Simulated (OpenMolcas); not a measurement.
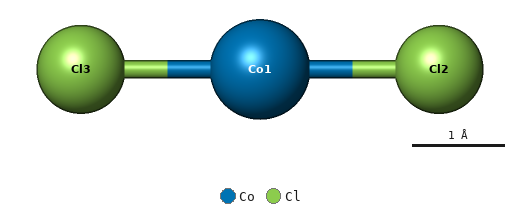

Figure 1. The structure as given in the input (ball-and-stick view, seen on its broad side; atoms are numbered from 1 in the order of the input). Sticks mark near contacts. Bond lengths as drawn: Cl–Co 1.95 Å.

## Excited-state calculation of CoCl2 (part 1 of 4)

The run: excited-state calculation of CoCl2, multiplicity 4. Method and program: NEVPT2/ANO-RCC-VDZP, DKH2 (OpenMolcas 26.06).

The geometry comes from this level: GFN2-xTB.

Input file:
```
* Cl2Co NEVPT2
>>> EXPORT MOLCAS_PRINT=2
&GATEWAY
Coord=mol.xyz
Basis=ANO-RCC-VDZP
Group=NoSym
&SEWARD
&RASSCF
FileOrb=$CurrDir/step2.RasOrb
Spin=4
Nactel=7 0 0
Inactive=27
Ras2=5
CIRoot=5 5 1
OrbListing=Nothing
&CASPT2
SC-NEVPT2
Multistate=all
&RASSI
NrOfJobIphs=1 all
IphNames
JOBMIX
EJob
```

File mol.xyz:
```
3

Co     0.000170     0.000100     0.000230
Cl    -0.014970    -0.018740     1.947170
Cl     0.014790     0.018640    -1.947410
```

Hardware: 1 thread of Arm Neoverse V1, 24 GiB of memory available, shared host.

Command:
```bash
export MOLCAS_MEM=1860
pymolcas step5.inp > step5.log
```

What the program printed:
```
--- Start Module: gateway ---

                                              &GATEWAY

                       available to each process: 1.9 GB of memory, 1 thread

++    Symmetry information:
      ---------------------

                    Character Table for C1

                             E
                    a        1  x, y, xy, Rz, z, xz, Ry, yz, Rx, I
--

++    Basis set information:
      ----------------------

      Basis set label: CO.ANO-RCC...5S4P2D1F.

      Electronic valence basis set:
      ------------------
      Associated Effective Charge  27.000000 au
      Associated Actual Charge     27.000000 au
      Nuclear Model: Point charge

      Shell  nPrim  nBasis  Cartesian Spherical Contaminant
         s      21       5        X
         p      15       4        X
         d      10       2                 X
         f       6       1                 X

      Basis set label: CL.ANO-RCC...4S3P1D.

      Electronic valence basis set:
      ------------------
      Associated Effective Charge  17.000000 au
      Associated Actual Charge     17.000000 au
      Nuclear Model: Point charge

      Shell  nPrim  nBasis  Cartesian Spherical Contaminant
         s      17       4        X
         p      12       3        X
         d       5       1                 X
--

++    Molecular structure info:
      -------------------------

                    ************************************************
                    **** Cartesian Coordinates / bohr, angstrom ****
                    ************************************************

     Center  Label                x              y              z                     x              y              z
        1      CO1              0.000321       0.000189       0.000435              0.000170       0.000100       0.000230
        2      CL2             -0.028289      -0.035413       3.679618             -0.014970      -0.018740       1.947170
        3      CL3              0.027949       0.035224      -3.680072              0.014790       0.018640      -1.947410

                    ***************************************
                    *    InterNuclear Distances / bohr    *
                    ***************************************

               1 CO1           2 CL2           3 CL3
    1 CO1      0.000000
    2 CL2      3.679467        0.000000
    3 CL3      3.680777        7.360243        0.000000

                    *******************************************
                    *    InterNuclear Distances / angstrom    *
                    *******************************************

               1 CO1           2 CL2           3 CL3
    1 CO1      0.000000
    2 CL2      1.947090        0.000000
    3 CL3      1.947783        3.894873        0.000000
--

            Nuclear Potential Energy            288.71328247 au

--- Stop Module: gateway /rc=_RC_ALL_IS_WELL_ ---

--- Start Module: seward ---

                                              &SEWARD

                       available to each process: 1.9 GB of memory, 1 thread

               SEWARD will generate:
                  Multipole Moment integrals up to order  2
                  Kinetic Energy integrals
                  Nuclear Attraction integrals (point charge)
                  One-Electron Hamiltonian integrals
                  Velocity integrals
                  Relativistic Douglas-Kroll-Hess integrals:
                    - Parametrization         : EXP
                    - DKH order of Hamiltonian: 2
                    - DKH order of Properties : 0
                         - multipole moment operators
                         - electric potential operators
                         - contact operators
                  Orbital angular momentum around (  0.0001   0.0000   0.0001 )
                  Velocity quadrupole around (  0.0001   0.0000   0.0001 )
                  Atomic mean-field integrals
                  Two-Electron Repulsion integrals

                   Integrals are discarded if absolute value <: 1.00E-14
                   Integral cutoff threshold is set to       <: 1.00E-16

            Nuclear Potential Energy            288.71328247 au

      Basis set specifications :
      Symmetry species         a
      Basis functions           70

--- Stop Module: seward /rc=_RC_ALL_IS_WELL_ ---
--- Module seward spent 8 seconds ---

--- Start Module: rasscf ---

                                              &RASSCF

                       available to each process: 1.9 GB of memory, 1 thread

      Header of the ONEINT file:
      --------------------------

      OrdInt status: non-squared

      Cartesian coordinates in angstrom:
      -----------------------------------------------------
      No.  Label        X            Y            Z
      -----------------------------------------------------
       1   CO1        0.00017000   0.00010000   0.00023000
       2   CL2       -0.01497000  -0.01874000   1.94717000
       3   CL3        0.01479000   0.01864000  -1.94741000
      -----------------------------------------------------
      Nuclear repulsion energy =  288.71328247

++    Wave function specifications:
      -----------------------------

      Number of closed shell electrons          54
      Number of electrons in active shells       7
      Max number of holes in RAS1 space          0
      Max nr of electrons in RAS3 space          0
      Number of inactive orbitals               27
      Number of active orbitals                  5
      Number of secondary orbitals              38
      Spin quantum number                      1.5
      State symmetry                             1
--

++    Orbital specifications:
      -----------------------

      Symmetry species                           1
                                                 a
      Frozen orbitals                            0
      Inactive orbitals                         27
      Active orbitals                            5
      RAS1 orbitals                              0
      RAS2 orbitals                              5
      RAS3 orbitals                              0
      Secondary orbitals                        38
      Deleted orbitals                           0
      Number of basis functions                 70
--

++    CI expansion specifications:
      ----------------------------

      Number of CSFs                            10
      Number of determinants                    10
      Number of root(s) required                 5
      Root chosen for geometry opt.              5
      CI roots used                              1     2     3     4     5
      weights                                0.200 0.200 0.200 0.200 0.200
      highest root included in the CI            5
      max. size of the explicit Hamiltonian     10
--

++    Optimization specifications:
      ----------------------------

      RASSCF algorithm: Conventional
      Maximum number of macro iterations       200
      Maximum number of SX iterations          100
      Threshold for RASSCF energy            1.000E-08
      Threshold for max MO rotation          1.000E-01
      Threshold for max BLB element          1.000E-04
      Level shift parameter                  5.000E-01
      Make Quasi-Newton update
--

      The MO-coefficients are taken from the file:
      step2.RasOrb
      Title: RASSCF average (pseudo-natural) orbitals

      Total molecular charge    0.00

      ************************************************************************************************************************
      *                                            Wave function control section                                             *
      ************************************************************************************************************************

                                         RASSCF iterations: Energy and convergence statistics
                                         ----------------------------------------------------

          iter iter root      energy       change     param      element    value   shift minimum  type update hh:mm:ss
 Nr of preliminary CI iterations:   1
      Total energies have been shifted. Add                -2000.00 au
        1   1    3    0  -313.79508040    0.00E+00  -7.74E-07   28  55 1  1.45E-06   0.50   0.00    SX    NO    0:00:00
        2   1    2    0  -313.79508040   -3.64E-11  -3.99E-07   19  61 1 -9.98E-07   0.50   0.00    SX    NO    0:00:00
        3   1    2    0  -313.79508040    1.82E-12  -3.26E-07   18  60 1 -7.84E-07   0.50   0.00    SX    NO    0:00:00
        4   1    2    0  -313.79508040   -5.46E-12  -2.25E-07   19  61 1 -5.48E-07   0.50   0.00    SX    NO    0:00:00
      Convergence after  4 iterations
        5   1    2    0  -313.79508040    4.09E-12  -2.25E-07   18  60 1 -4.47E-07   0.50   0.00    SX    NO    0:00:00

      ************************************************************************************************************************
                                                      Wave function printout:
                       occupation of active orbitals, and spin coupling of open shells (u,d: Spin up or down)
      ************************************************************************************************************************

      Note: transformation to natural orbitals
      has been made, which may change the order of the CSFs.

      printout of CI-coefficients larger than  0.05 for root  1
      energy=   -2313.797300
      conf/sym  11111     Coeff  Weight
             1  22uuu  -0.71959 0.51781
             2  2u2uu  -0.69415 0.48184

      printout of CI-coefficients larger than  0.05 for root  2
      energy=   -2313.797208
      conf/sym  11111     Coeff  Weight
             5  u22uu   1.00000 1.00000

      printout of CI-coefficients larger than  0.05 for root  3
      energy=   -2313.796110
      conf/sym  11111     Coeff  Weight
             3  2uu2u  -0.73306 0.53738
             7  u2uu2   0.50180 0.25180
             9  uu2u2  -0.45915 0.21082

      printout of CI-coefficients larger than  0.05 for root  4
      energy=   -2313.796105
      conf/sym  11111     Coeff  Weight
             4  2uuu2  -0.68417 0.46808
             6  u2u2u  -0.53477 0.28597
             8  uu22u   0.49593 0.24594

      printout of CI-coefficients larger than  0.05 for root  5
      energy=   -2313.788679
      conf/sym  11111     Coeff  Weight
             4  2uuu2  -0.61805 0.38198
             6  u2u2u   0.78612 0.61799

      Natural orbitals and occupation numbers for root  1
      sym 1:   1.999646   1.999646   1.000000   1.000354   1.000354

      Natural orbitals and occupation numbers for root  2
      sym 1:   1.000000   2.000000   2.000000   1.000000   1.000000

      Natural orbitals and occupation numbers for root  3
      sym 1:   1.537378   1.462622   1.000000   1.537378   1.462622

      Natural orbitals and occupation numbers for root  4
      sym 1:   1.468083   1.531917   1.000000   1.531917   1.468083

      Natural orbitals and occupation numbers for root  5
      sym 1:   1.381985   1.618015   1.000000   1.618015   1.381985

      ************************************************************************************************************************
      *                                                    Final results                                                     *
      ************************************************************************************************************************

++    Final optimization conditions:
      ------------------------------

      Average CI energy                           -2313.79508040
      RASSCF energy for state  5                  -2313.78867888
      Super-CI energy                                -0.00000000
      RASSCF energy change                            0.00000000
      Max change in MO coefficients              -1.779E-07
      Max non-diagonal density matrix element    -2.247E-07
      Maximum BLB matrix element                 -4.472E-07
      (orbital pair  18,  60 in symmetry   1)
      Norm of electronic gradient            8.320E-02
--

      Final state energy(ies):
      ------------------------

::    RASSCF root number  1 Total energy:  -2313.79729963
::    RASSCF root number  2 Total energy:  -2313.79720808
::    RASSCF root number  3 Total energy:  -2313.79611037
::    RASSCF root number  4 Total energy:  -2313.79610504
::    RASSCF root number  5 Total energy:  -2313.78867888
      Von Neumann Entropy (Root   1) =  1.50035

      Mulliken population analysis for root number:  1
      -----------------------------------------------

++    Molecular charges:
      ------------------

      Mulliken charges per centre
      ---------------------------

                CO1     CL2     CL3
      Total   25.9640 17.5180 17.5180

      N-E      1.0360 -0.5180 -0.5180

      Total electronic charge=   61.000000

      Total            charge=   -0.000000
--

      Expectation values of various properties for root number:  1
      -----------------------------------------------------------

++    Molecular properties:
      ---------------------

      Charge (e):
                      =   -0.0000
      Dipole Moment (debye):
      Origin of the operator (angstrom)=    0.0000    0.0000    0.0000
                   X=  1.0677E-03               Y=  6.0686E-04               Z=  3.3256E-03           Total=  3.5451E-03
      Quadrupole Moment (debye*angstrom):
      Origin of the operator (angstrom)=    0.0000    0.0000    0.0000
                  XX= -3.9896E+01              XY=  3.6349E-02              XZ=  8.4791E-02              YY= -3.9932E+01
                  YZ=  1.0599E-01              ZZ= -5.0945E+01
      In traceless form (debye*angstrom)
                  XX=  5.5427E+00              XY=  5.4523E-02              XZ=  1.2719E-01              YY=  5.4882E+00
                  YZ=  1.5899E-01              ZZ= -1.1031E+01
--

      Mulliken spin population analysis for root number:  1
      ---------------------------------------------------

++    Molecular charges:
      ------------------

      Mulliken spin population per centre
      ---------------------------

                CO1     CL2     CL3
      Total    2.8956  0.0523  0.0521

      Total electronic spin=    3.000000
--

      LoProp population analysis for root number:  1
      -----------------------------------------------

++    LoProp analysis:
      ----------------

++    Static properties:
      ------------------

      LoProp Charges per center

                   CO1      CL2      CL3
      Nuclear     27.0000  17.0000  17.0000
      Electronic -25.6365 -17.6817 -17.6818

      Total        1.3635  -0.6817  -0.6818
--

      Natural Bond Order analysis for root number:  1

++    Natural Bond Order analysis
      ---------------------------
      Based on LoProp computed density
      -------------------------------------------------------------------------------------
      Atom A       Atom B       Bond Order
      -------------------------------------------------------------------------------------
      NBO located      0.980 non-bonded electrons on atom CO1
      NBO located      0.985 non-bonded electrons on atom CO1
      NBO located      0.999 non-bonded electrons on atom CO1
      NBO located      0.999 non-bonded electrons on atom CO1
      NBO located      0.999 non-bonded electrons on atom CO1
      NBO located      1.000 non-bonded electrons on atom CO1
      NBO located      1.000 non-bonded electrons on atom CO1
      NBO located      1.000 non-bonded electrons on atom CO1
      NBO located      1.000 non-bonded electrons on atom CO1
      NBO located      0.989 non-bonded electrons on atom CL2
      NBO located      0.989 non-bonded electrons on atom CL2
      NBO located      0.999 non-bonded electrons on atom CL2
      NBO located      1.000 non-bonded electrons on atom CL2
      NBO located      1.000 non-bonded electrons on atom CL2
      NBO located      1.000 non-bonded electrons on atom CL2
      NBO located      1.000 non-bonded electrons on atom CL2
      NBO located      0.989 non-bonded electrons on atom CL3
      NBO located      0.989 non-bonded electrons on atom CL3
      NBO located      0.999 non-bonded electrons on atom CL3
      NBO located      1.000 non-bonded electrons on atom CL3
      NBO located      1.000 non-bonded electrons on atom CL3
      NBO located      1.000 non-bonded electrons on atom CL3
      NBO located      1.000 non-bonded electrons on atom CL3
      The remaining    8.086 electrons are to be considered as diffuse
--

--

      Von Neumann Entropy (Root   2) =  1.50000

      Mulliken population analysis for root number:  2
      -----------------------------------------------

++    Molecular charges:
      ------------------

      Mulliken charges per centre
      ---------------------------

                CO1     CL2     CL3
      Total   25.9640 17.5180 17.5180

      N-E      1.0360 -0.5180 -0.5180

      Total electronic charge=   61.000000

      Total            charge=   -0.000000
--

      Expectation values of various properties for root number:  2
      -----------------------------------------------------------

++    Molecular properties:
      ---------------------
```

Timing: the OpenMolcas run behind this (3 atoms in its input) took 15 s of wall time on one thread of Arm Neoverse V1. The machine was shared with other jobs, which can slow a run.
